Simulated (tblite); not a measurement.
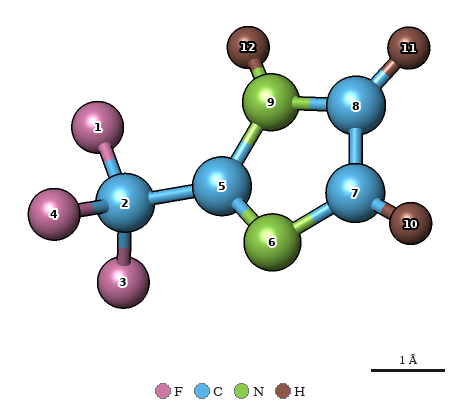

C$_{4}$H$_{3}$F$_{3}$N$_{2}$, before the relaxation. A ball-and-stick model, seen at a tilt.

Computed with tblite 0.8.0, GFN2-xTB geometry optimisation, gas phase.

```xyz
12

F     2.2661    0.9832    0.6136
C     1.8496   -0.1888    0.0505
F     2.3445   -1.1798    0.8660
F     2.4931   -0.2854   -1.1409
C     0.3674   -0.2395   -0.0702
N    -0.4041   -1.2017   -0.5677
C    -1.6867   -0.7416   -0.4693
C    -1.7090    0.5159    0.0926
N    -0.4024    0.8204    0.3318
H    -2.5290   -1.3465   -0.7936
H    -2.5290    1.1848    0.3211
H    -0.0595    1.6783    0.7400
```

Q: Predict the outcome.

A: The energy falls by 2.18 kcal/mol in 22 geometry steps. H10 moves most after the best rigid fit: 0.068 Å. By element the largest moves are H 0.068 Å, F 0.057 Å, N 0.046 Å, C 0.043 Å. Near-neighbour distances that change, for instance: C2–F3 1.376 → 1.338 Å, C5–N6 1.330 → 1.306 Å, C2–F4 1.358 → 1.338 Å, C7–H10 1.087 → 1.070 Å. Among the angles between lasting bonds that change: C2–C5–N6 129.3° → 125.7°.

Final geometry:

```xyz
12

F     2.2691    0.9516    0.5993
C     1.8372   -0.2039    0.0512
F     2.3034   -1.1885    0.8278
F     2.4545   -0.3167   -1.1304
C     0.3512   -0.2007   -0.0627
N    -0.3787   -1.1684   -0.5494
C    -1.6598   -0.7426   -0.4614
C    -1.7027    0.5086    0.0902
N    -0.4102    0.8506    0.3434
H    -2.4635   -1.3628   -0.7998
H    -2.5201    1.1609    0.3148
H    -0.0793    1.7112    0.7509
```

The end point in the same view:

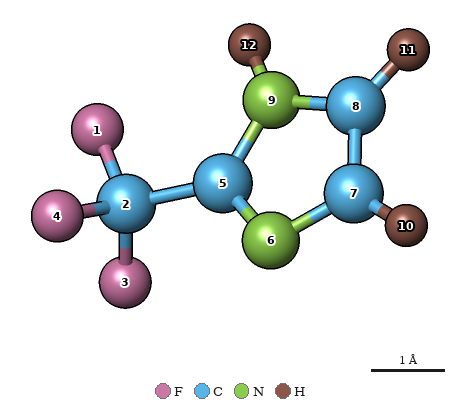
